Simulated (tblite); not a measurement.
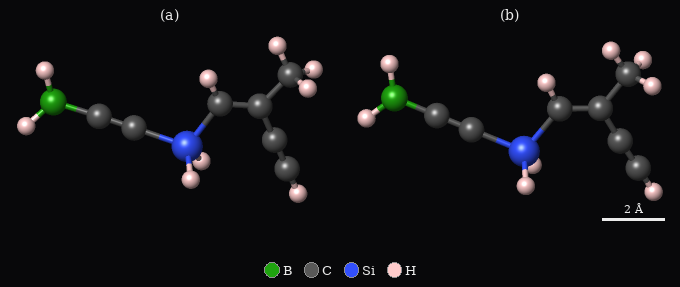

The structure of C$_{7}$H$_{9}$BSi before (left) and after (right) a relaxation, at one scale.

A ball-and-stick model, seen at a tilt.

Method: tblite, GFN2-xTB geometry optimisation, gas phase. 

**What changed between the two?**

After 113 geometry steps the energy has fallen by 0.525 eV. The atom that moves furthest after the best rigid fit is an H atom (0.58 Å). By element the largest moves are H 0.58 Å, C 0.41 Å, B 0.29 Å, Si 0.22 Å. Among the contacts that change: B–C 1.563 → 1.495 Å, C–H 1.127 → 1.090 Å, C–Si 1.844 → 1.880 Å, B–H 1.200 → 1.171 Å. Bond angles that change, for instance: Si–C–C 116.0° → 124.9°, H–B–H 115.1° → 120.7°, Si–C–H 122.7° → 117.8°. Among other motions, groups turn about C–C by about 20°.

Run time: the GFN2-xTB geometry optimisation behind this (18 atoms in its input) needed 3.1 s (wall time) on one thread of Intel Xeon at 2.5 GHz, with a peak memory of 0.18 GiB. The host was shared with other jobs, which can slow a run.
